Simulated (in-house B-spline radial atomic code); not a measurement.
Pa²⁺ (Z = 91, 89 electrons) in the configuration [Rn] 5f2 6d1 (high spin). All runs are scalar-relativistic, spin-polarised and spherical, computed with an in-house B-spline radial code (spin-free X2C). Hartree-Fock is the average over the configuration. Wanted, and plotted below: the eigenvalue (eV) of the 6p down orbital by 12 methods.

The deepest is Hartree-Fock (−39.8) and the shallowest exchange-only LDA (−33.3), a spread of 6.48 eV. In order (eV): Hartree-Fock (−39.8), r2SCAN (−35.1), LDA (VWN5) (−34.9), BP86 (−34.7), revTPSS (−34.7), TPSS (−34.6), PW91 (−34.6), AM05 (−34.6), PBEsol (−34.6), PBE (−34.6), OLYP (−34.5), exchange-only LDA (−33.3). On the whole, exact exchange removes self-interaction and deepens occupied levels.

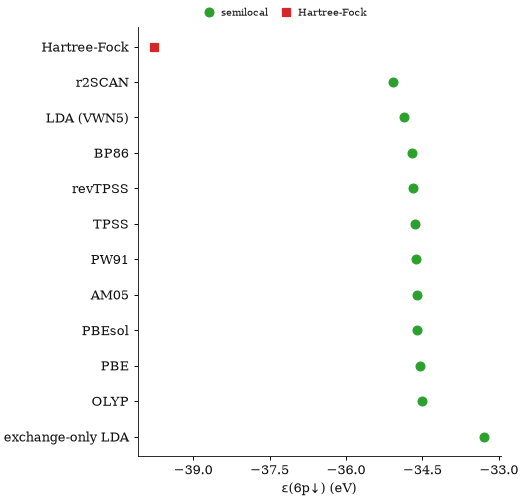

Timing: 12 timed runs behind this needed 0.39 to 0.71 s of wall time each (median 0.43 s), on one thread (processor not recorded).
